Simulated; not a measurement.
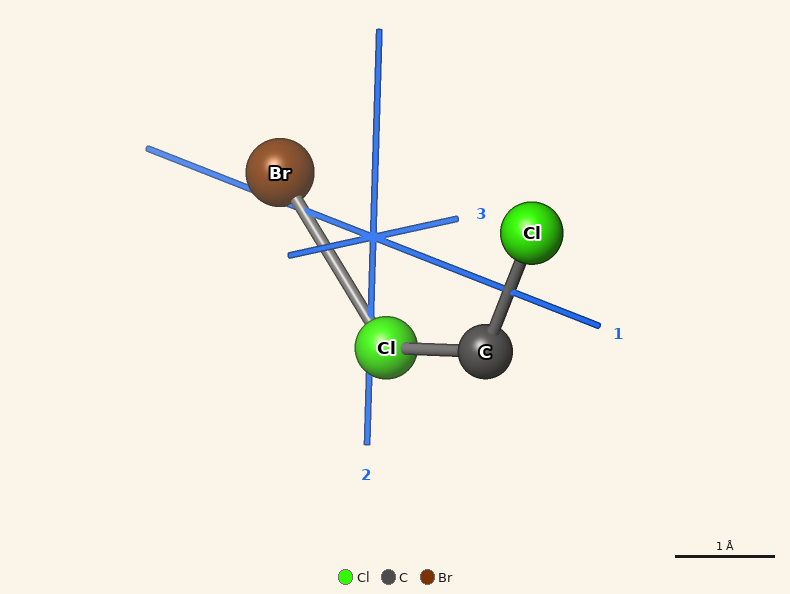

The three principal axes of inertia are drawn and numbered. Atoms fade into the background with distance from the viewer. The species has charge +1 and is a spin singlet. The geometry was computed by an optimisation with PBE0-D4/def2-TZVP. No frequency run is at hand to confirm it as a minimum. Masses are those of the most abundant isotopes; constants are for the rigid equilibrium geometry.

Question: Which line is the a axis (least moment of inertia), which b and which c?

Answer: a is line 1, b is line 2, c is line 3; the moments are 73.7, 443, 517 u Å².

Question: Classify the rotor and give the rotational constants (GHz).

Answer: An asymmetric top (Cs): A = 6.85, B = 1.14, C = 0.978 GHz. Ray's parameter κ is −0.94, close to the prolate limit.

Timing: the PBE0-D4/def2-TZVP run behind this (4 atoms in its input) took 47 s on 2 threads of Arm Neoverse V2. The host was shared, and the program was a development build.
